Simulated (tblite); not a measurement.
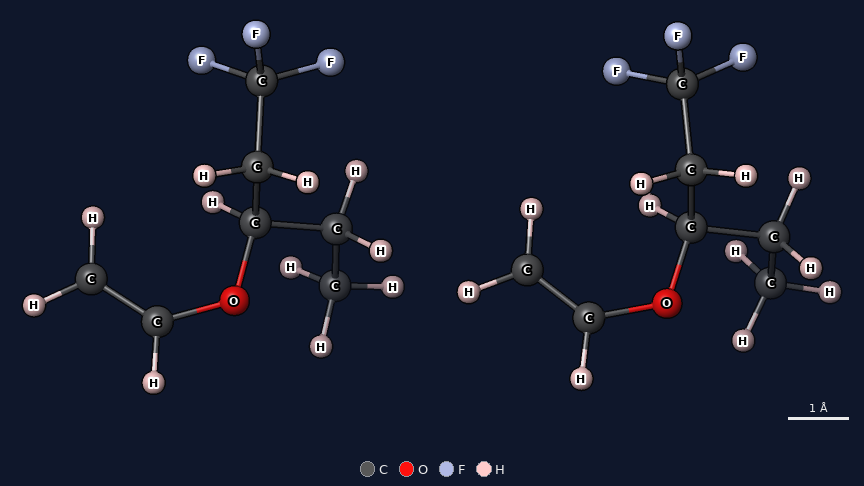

Two geometries of C₇H₁₁F₃O, drawn at one scale. One is the start of a relaxation, the other its converged end. The picture is a ball-and-stick view, seen at a tilt.

These are results of tblite, GFN2-xTB geometry optimisation, gas phase, not measurements. 

Question: Which of the two is the end point?

Answer: The right one is the relaxed one. The largest move after the best rigid fit is that of an F atom, 0.38 Å. Largest moves by element: F 0.38 Å, H 0.36 Å, C 0.20 Å, O 0.07 Å. Among the contacts that change: C–O 1.443 → 1.414 Å, C–C 1.344 → 1.323 Å, C–H 1.106 → 1.091 Å, C–F 1.355 → 1.341 Å. Among the angles between lasting bonds that change: H–C–H 105.1° → 108.7°, C–C–H 110.4° → 108.0°, O–C–C 107.5° → 109.5°. After 119 geometry steps the energy has fallen by 2.58 kcal/mol. The run took 0.96 s on 1 thread of Arm Neoverse V1, on a shared host.
